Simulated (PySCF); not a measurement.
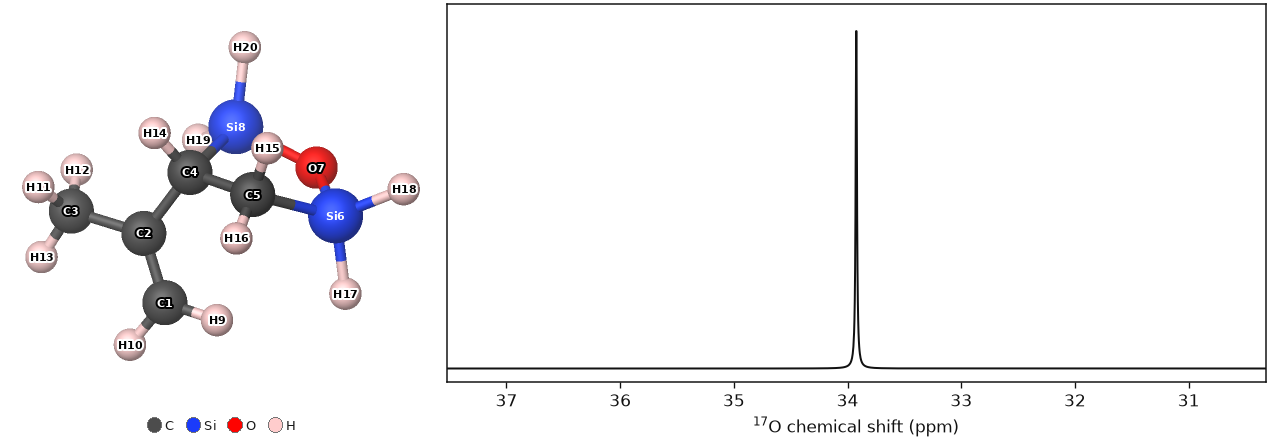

Spectrum and numbered structure of C₅H₁₂OSi₂, SMILES C=C(C)[C@H]1C[SiH2]O[SiH2]1. GIAO shifts, PBE0/pcSseg-1 (IEF-PCM dichloromethane) with PySCF, at a PBE0-D3(BJ)/def2-SVP geometry (no frequency check), against H₂O for ¹⁷O computed at the same level (¹⁷O: a single water molecule, while the usual scale starts at liquid water and gives values some tens of ppm lower). fully decoupled, line heights follow the number of nuclei, widths are arbitrary (no quadrupolar broadening); values of one conformer, averaged over methyl-type rotors and exact or near symmetry; other conformers aren't averaged in.

Where does the ¹⁷O line lie?

At 33.9 ppm (O7).

The PBE0/pcSseg-1 NMR shielding run behind this (20 atoms in its input) took 72 s (wall time) on one thread of Arm Neoverse N1, with a peak memory of 1.2 GiB. The host was shared with other jobs, which can slow a run.
